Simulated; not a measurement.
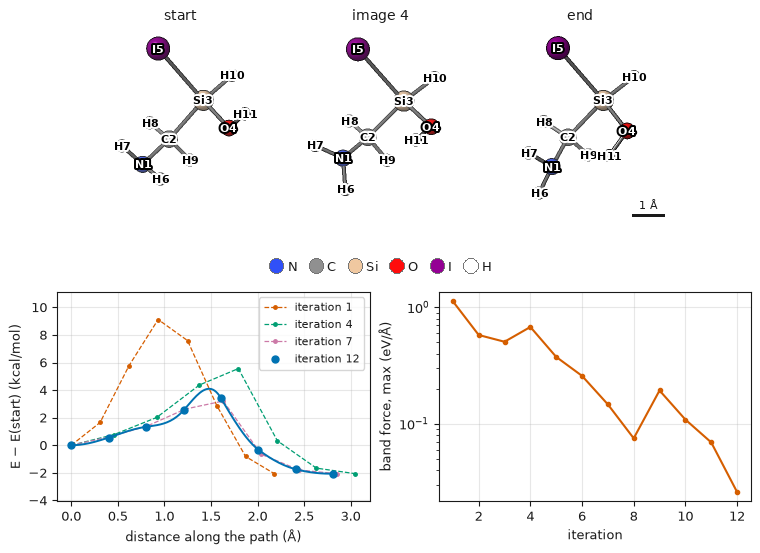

A nudged-elastic-band calculation for CH$_{6}$INOSi. Images are numbered from 0 (start) to 7 (end). The plot follows the band through its iterations. Style: ball-and-stick. Shown from a free direction.

Computed with an electronic-structure code, RKS CAM-B3LYP-D4/def2-SVP. Run with 6 movable images; no climbing image; force threshold 0.05 eV/Å; iteration limit 48; starting path by image-dependent pair potential.

Judge this run.

Answer. The run is converged, with reservations. The band converged in 12 iterations. The largest component of the band force went from 1.1 to 0.026 eV/Å. No image climbed, so unless symmetry puts the highest image on the saddle point, the true maximum along this path can be higher. The first iteration put the highest image at 9.12 kcal/mol. Forward barrier 3.41 kcal/mol, backward barrier 5.47 kcal/mol, with image 4 at the top; the reaction energy is −2.06 kcal/mol.

The run took 6.1 min on 2 threads of Arm Neoverse V1 (shared host), peak memory 0.37 GiB.
